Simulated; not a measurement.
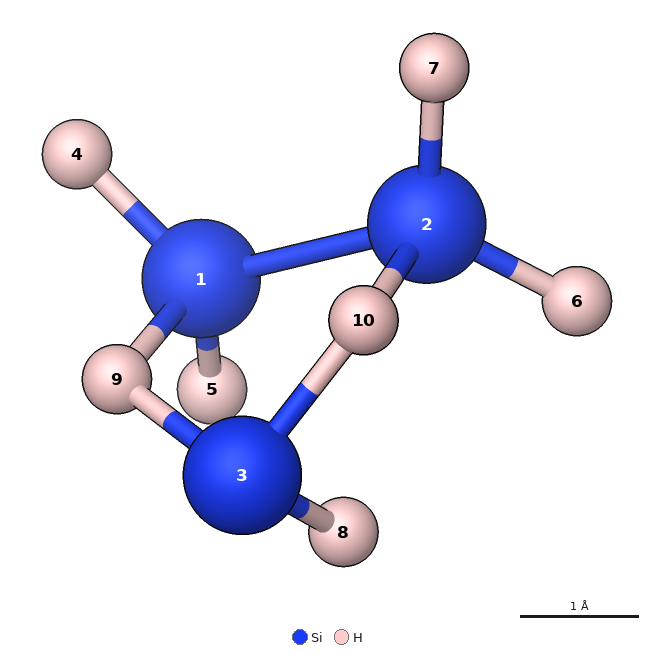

The view is orthographic, and the bar gives the scale. Charge +1, singlet. Computed geometry: PBE-D4/def2-SVP optimisation. No frequency run is at hand to confirm it as a minimum.

Reconstruct the coordinates (Å) as seen: x to the right, y up, z towards the viewer, origin at the mean of the atomic positions.

```xyz
10
Si3H7
Si  -0.84   0.29  -1.00
Si   1.08   0.75   0.22
Si  -0.49  -1.39   1.29
H   -1.89   1.34  -1.03
H   -0.74  -0.66  -2.15
H    2.36   0.09  -0.19
H    1.15   2.08   0.90
H    0.37  -1.87   0.11
H   -1.55  -0.57   0.26
H    0.54  -0.07   1.58
```

The calculation behind this (10 atoms in its input) took 19 s of wall time on 2 threads of Intel Xeon Platinum 8488C. The host was shared with other jobs. The program was a development build.
